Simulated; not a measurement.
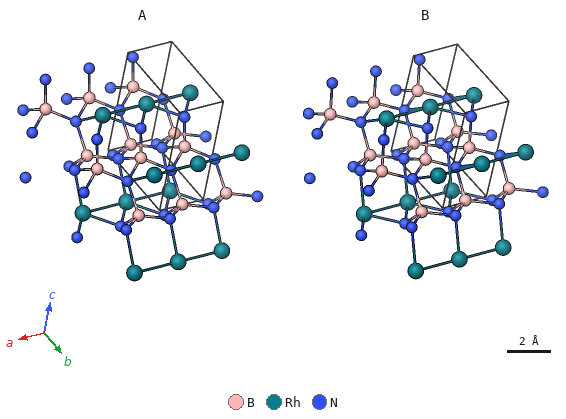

Two geometries of solid B$_{2}$RhN$_{3}$ (built on the Cu2GeS3-44 type type), drawn at one scale. One is the start of a relaxation, the other its converged end. A ball-and-stick model of the cell of the calculation, reduced to other axes, repeated 3 × 2 × 1 with one cell outlined, seen from a free direction. Lengths and directions refer to the drawn axes.

Theory: DFT, PBEsol, plane waves, PAW. Settings: plane-wave cutoff 420 eV; k-point mesh 8 × 8 × 8; occupations fermi dirac; smearing width 0.05 eV; no spin polarisation; cell and atoms relaxed; force threshold 0.01 eV/Å; at most 120 steps.

Which geometry has the lower energy?

Structure B is the relaxed one. Case: shaken. The energy falls by 0.917 eV per cell of the calculation in 13 accepted moves (17 points after the start). The largest force component goes from 3.1 to 0.0053 eV/Å. The pressure goes from 2.49 to 0.00 GPa. The line search rejected the trial steps at points 5, 10 of the run. The SCF was repeated twice at an unchanged geometry on a basis and grid sized afresh for the cell, which shifted the energy by 0.1 meV per cell of the calculation at most. The largest move relative to the cell is that of a B atom, 0.16 Å along [3 2 0]. Largest moves by element: B 0.16 Å, Rh 0.13 Å, N 0.11 Å. The volume changes by −1.5 %, with a 2.624 → 2.614 Å (−0.4 %), b 4.283 → 4.229 Å (−1.3 %), c 4.724 → 4.633 Å (−1.9 %), α 116.2° → 112.8°, β 104.7° → 106.4°, γ 90.2° → 90.0°. Near-neighbour distances that change, for instance: B–N 1.815 → 1.546 Å, B–N 1.647 → 1.543 Å, B–N 1.502 → 1.599 Å, N–Rh 1.873 → 1.965 Å. Bond angles that change, for instance: B–N–B 102.2° → 115.4°, N–B–N 102.2° → 115.4°, N–Rh–N 119.2° → 106.6°. The space group (tolerance 0.01 Å) goes from P1 (No. 1) to Cm (No. 8). The run took 4 min on 2 threads of Arm Neoverse V2, on a shared host, peak memory 0.57 GiB.
